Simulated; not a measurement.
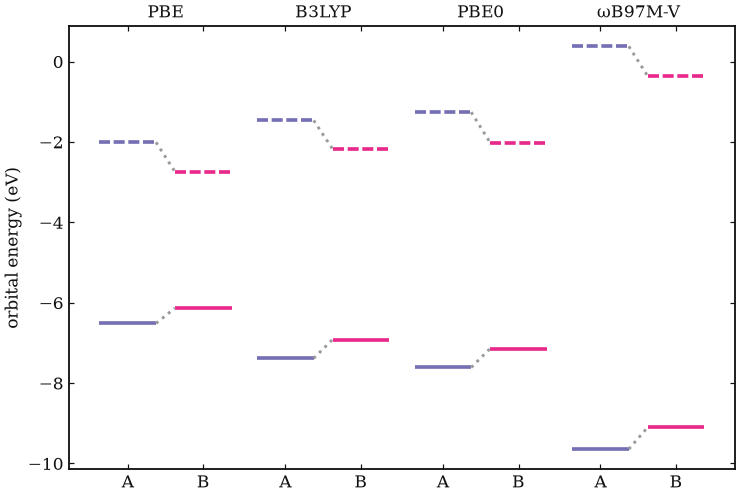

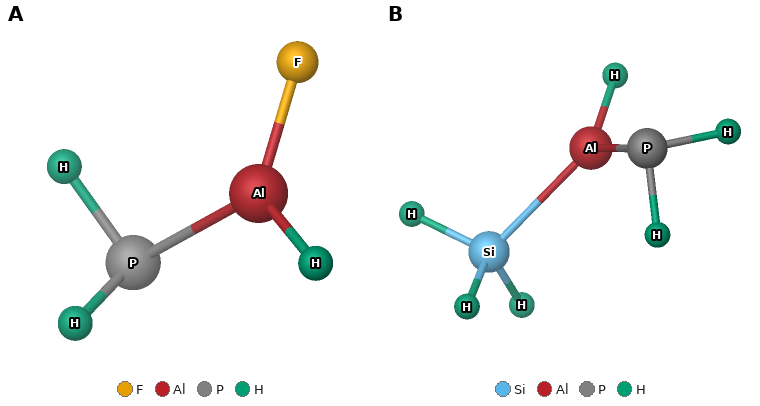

One change: A, AlPH₃F (SMILES [F][AlH][PH2]), becomes B, AlSiPH₆ (SMILES [SiH3][AlH][PH2]). F on Al is replaced by SiH₃. HOMO (solid) and LUMO (dashed) computed in def2-TZVPP at PBE0-D4/def2-TZVP geometries, both minima by their frequencies, gas phase. Empty levels above zero depend strongly on the basis.

What does the change do to HOMO and LUMO?

PBE: the HOMO rises by 0.38 eV, the LUMO falls by 0.74 eV, and the separation goes from 4.51 to 3.39 eV. B3LYP: the HOMO rises by 0.47 eV, the LUMO falls by 0.71 eV, and the separation goes from 5.92 to 4.74 eV. PBE0: the HOMO rises by 0.47 eV, the LUMO falls by 0.76 eV, and the separation goes from 6.35 to 5.12 eV. ωB97M-V: the HOMO rises by 0.55 eV, the LUMO falls by 0.74 eV, and the separation goes from 10.02 to 8.74 eV.

Do the functionals agree on the effect?

They agree on the direction for both levels; the HOMO shift lies between 0.38 and 0.55 eV and the LUMO shift between −0.76 and −0.71 eV, while the separations themselves differ by up to 5.5 eV between functionals.
